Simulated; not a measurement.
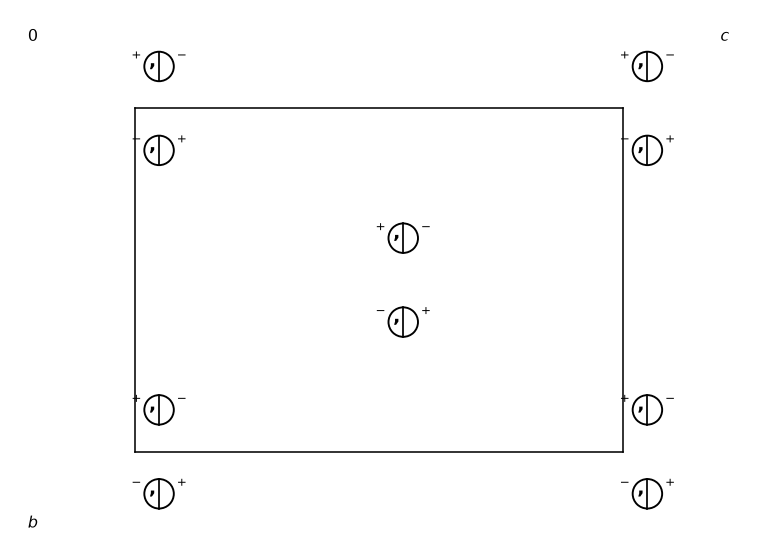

General positions of a space group, projected down a, computed from the operations of a computed or model structure of composition ThRuC2, which need not be its known form.

A circle is a general position, a comma marks the mirror image, + and − with a fraction give the height (along the projection axis: ½+ is ½ plus the coordinate, − is its negative), and a split circle stands for two positions above each other.

Q: Identify the space group.

A: Amm2, No. 38; A-centred orthorhombic, point group mm2, 8 general positions a cell.

Q: Write the general positions (in any order).

A: For each centring vector (0, 0, 0), (0, 1/2, 1/2):
x, y, z
−x, −y, z
−x, y, z
x, −y, z

Run time: the LDA fixed-volume relaxation behind this (4 atoms in its input) needed 73 s of wall time on 4 threads (processor not recorded). The program was a development build.
